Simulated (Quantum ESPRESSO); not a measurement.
# 1T-CdCl₂, 1 layer: electron bands

1T-CdCl₂, 1 layer, with a = 3.895 Å in the plane. The plot shows bands computed with PBE in Quantum ESPRESSO. Dots are the computed points. Zero is the top of the valence band.

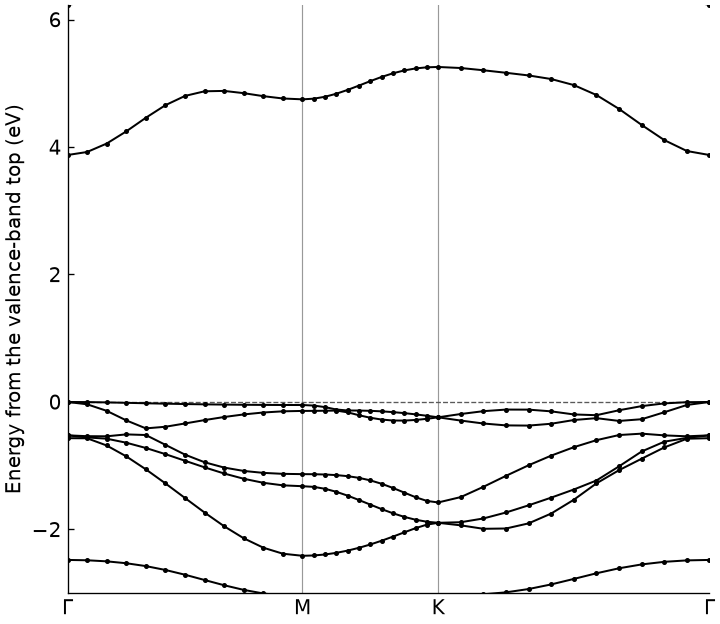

Both band edges lie at Γ on this path. The gap is 3.87 eV and direct on this path, to within 0.01 eV. PBE as a rule gives too small a gap, so the measured one is probably larger. The run leaves out spin–orbit coupling, which splits some of these bands by up to a few tenths of an eV.

| point | highest filled (eV) | lowest empty (eV) | difference (eV) |
| --- | --- | --- | --- |
| Γ | 0.00 | 3.87 | 3.87 |
| M | −0.05 | 4.75 | 4.80 |
| K | −0.24 | 5.26 | 5.50 |

Measured cost of this study's runs, whether or not they are used above (Quantum ESPRESSO's pw.x, PBE, CdCl2, 3 atoms, cutoff 40 Ry), all on 4 MPI ranks of Arm Neoverse V1, shared host:

| run | k-mesh | wall time |
| --- | --- | --- |
| SCF | 12×12×1 | 16 s |
| bands at fixed density | – | 22 s |

Each time is that of one step. Some steps read the files of earlier runs, which need not all be listed here.

[This study's Quantum ESPRESSO runs used version 7.5.]
